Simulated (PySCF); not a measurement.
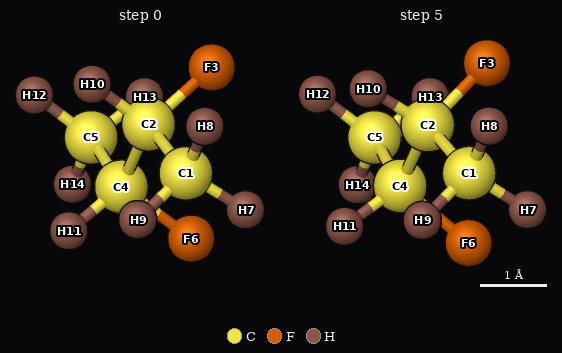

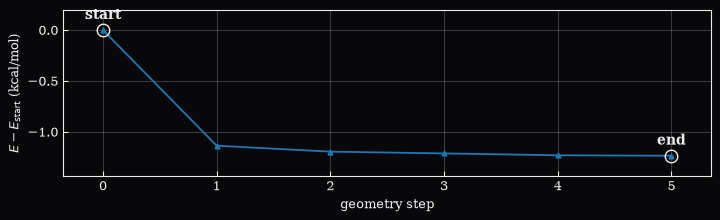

First and last geometry of a relaxation of C4H8F2, with the history of the run. The picture is a ball-and-stick view, seen from a free direction.

The start comes from MMFF94s.

Method: PySCF 2.14.0, density-fitted response routines, PBE0-D3(BJ)/def2-SVP geometry optimisation, gas phase. 

Q: Read the history and describe the run.

A: It converged. The largest moves after the best rigid fit, 0.11 Å, are those of F3, F6 and H11. Largest moves by element: H 0.11 Å, F 0.11 Å, C 0.04 Å. Near-neighbour distances that change, for instance: C2–F3 1.363 → 1.382 Å, C2–H10 1.095 → 1.106 Å, C1–C2 1.518 → 1.509 Å, C2–C4 1.528 → 1.519 Å. Among the angles between lasting bonds that change: C4–C2–H10 110.0° → 107.3°, H7–C1–H8 106.9° → 109.2°. The energy falls by 1.23 kcal/mol in 5 geometry steps.

The PBE0-D3(BJ)/def2-SVP geometry optimisation behind this (14 atoms in its input) needed 30 s (wall time) on one thread of Arm Neoverse V1, with a peak memory of 0.52 GiB. The host was shared with other jobs, which can slow a run.
